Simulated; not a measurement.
H₃N₃Si (SMILES N[SiH]1N=N1)

```yaml
atoms:
  - { symbol: N, position_ang: [-0.4788, -1.5128, 0.1062] }
  - { symbol: N, position_ang: [1.2092, -0.4340, 2.3880] }
  - { symbol: N, position_ang: [0.9865, 0.5939, 1.7318] }
  - { symbol: Si, position_ang: [-0.3685, -0.5816, 1.5216] }
  - { symbol: H, position_ang: [-0.5529, -1.1047, -0.8124] }
  - { symbol: H, position_ang: [-0.2413, -2.4918, 0.0765] }
  - { symbol: H, position_ang: [-1.5515, -0.3194, 2.3357] }
```

Geometry: B3LYP-D3(BJ)/6-311G**.

Level of theory: isolated molecule in a Gaussian basis; Kohn-Sham density functional theory, functional PBE0.

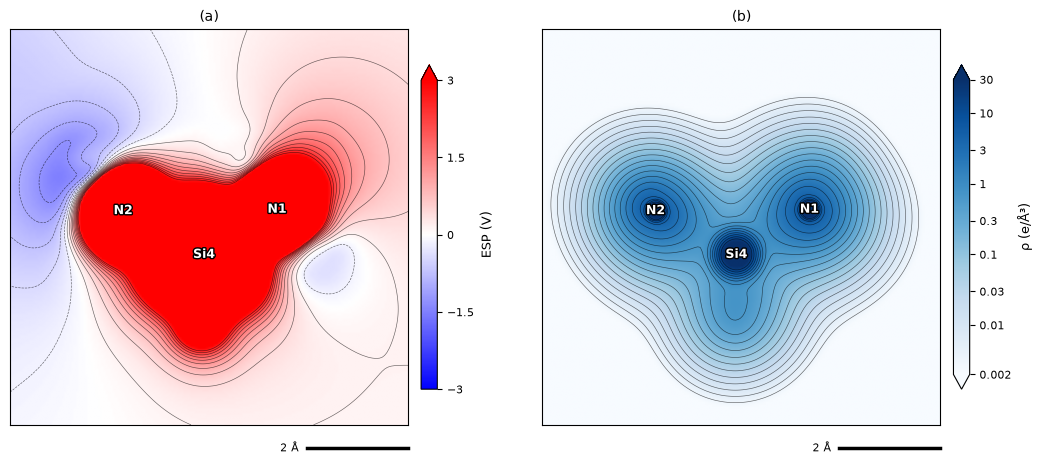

Figure 1. (a) molecular electrostatic potential; (b) electron density on the plane of atoms N1, Si4 and N2.

Q: What do the fields say about this system?

A:
- Atoms in the plane: N and Si.
- Si–N (1.70 Å): the density is about 1.2 e/Å³ at the midpoint.
- Si–N (1.81 Å): ρ is about 0.92 e/Å³ halfway.
- In this plane, outside the dense part of the molecule, the potential is most negative (−1.5 V) near N2.

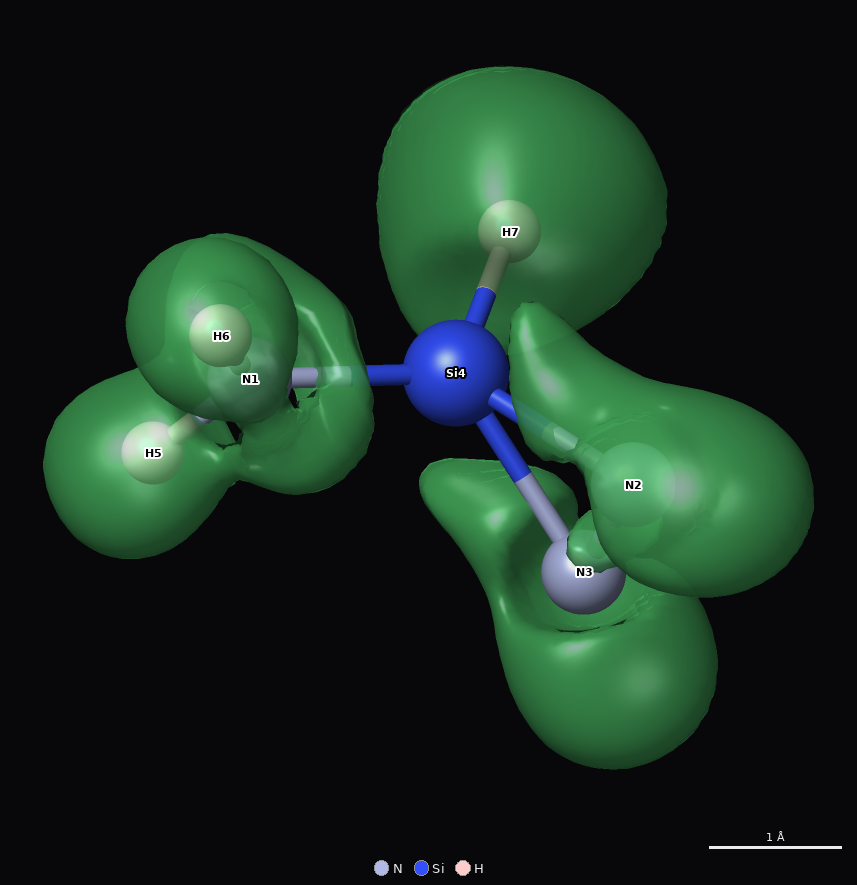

Figure 2. Isosurface of the ELF at 0.8 (green), seen at a tilt. Only the valence region is drawn (cores and ρ < 0.01 e/Å³ removed).

Q: What do the ELF domains correspond to?

A: The surface consists of one region between bonded N–N atoms (shared pairs), one region around a hydrogen nucleus, two lobes on N, pointing away from the bonds (lone pairs) and one joined region spread over several atoms (H, N), in which their bonds and any lone pairs are merged.


N–N (1.24 Å): the ELF peaks at about 0.90 between the atoms (a covalent bond). Si–N (1.70 Å): the ELF peaks at about 0.90 between the atoms (a polar covalent bond).

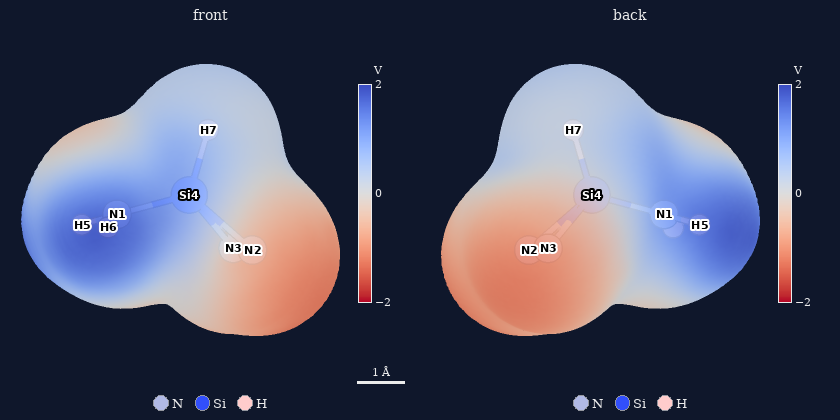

Figure 3. The molecular electrostatic potential painted on the density surface at 0.001 e/bohr³, seen from the front and from behind; red is negative and blue positive.

Q: Where is the surface potential most negative and most positive?

A: The most negative region (about −1.2 V, or −28 kcal/mol for a unit charge) lies over N2 and N3, the most positive (about +1.8 V, or +42 kcal/mol for a unit charge) over H5 and H6.

Q: What dipole moment does the calculation give?

A: Its dipole moment is 3.29 D.

Run time: the run behind this (7 atoms in its input) took 2.7 s on 2 threads of Arm Neoverse V2. Launch command: `dft run input.yaml --threads 2 --pin off --max-ram 4350MiB --events-out events.jsonl --progress --plain --runs-dir runs`. The host was shared, and the program was a development build.
